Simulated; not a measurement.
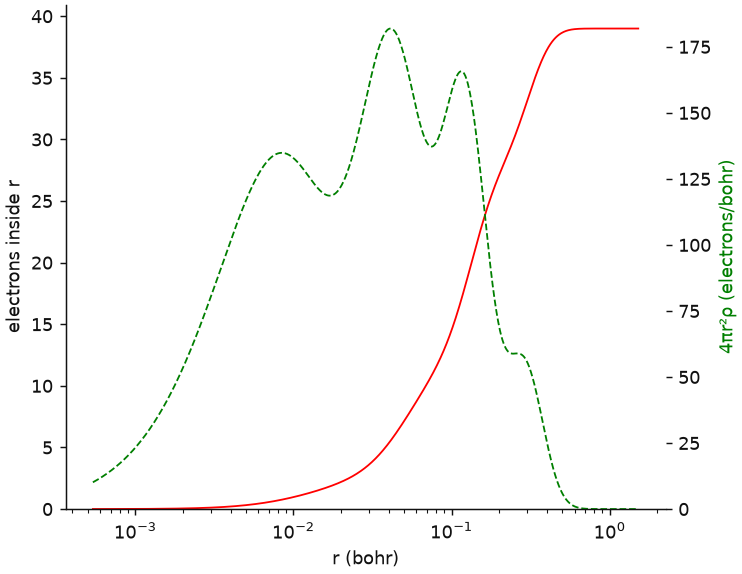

The Np⁵⁴⁺ ion in the configuration [Kr] 4d3 (high spin). Computed with the in-house radial solver: scalar-relativistic Kohn-Sham, LDA (Slater exchange, Perdew-Wang correlation), spin-polarised, spherical densities, finite nucleus.

The plot shows the number of electrons inside radius r (solid) and the radial density 4πr²ρ (dashed).

### Read the plot.

The count levels off at 39 electrons. Half of them lie within 0.131 bohr, 90 % within 0.340 bohr and 99 % within 0.492 bohr. The radial density has minima at 0.0169, 0.0749 and 0.245 bohr, where the count stands at 1.8, 10.9 and 29.9; these part the shells that the density resolves.

Timing: the run behind this took 0.17 s of wall time on one thread (processor not recorded).
